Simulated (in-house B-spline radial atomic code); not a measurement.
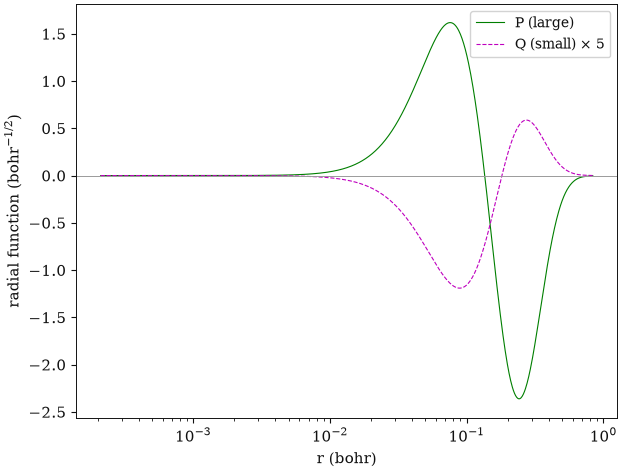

The americium ion Am⁸⁴⁺ in the configuration [Ne] 4d1 (open shells shared over both j by 2j + 1). Method: Dirac-Hartree-Fock, average of configuration, Fermi nucleus, basis-set limit; computed with an in-house B-spline radial code.

The plot shows the large and small radial components of the 4d5/2 spinor.

**Describe it and give its main numbers.**

The spinor has κ = −3: the large component has l = 2 and 1 radial node (r = 0.136 bohr), the small one has l = 3. The small component carries 0.63 % of the norm; ⟨r⟩ = 0.240 bohr and the eigenvalue is −6286 eV.

The calculation behind this took 0.5 s on one thread (processor not recorded).
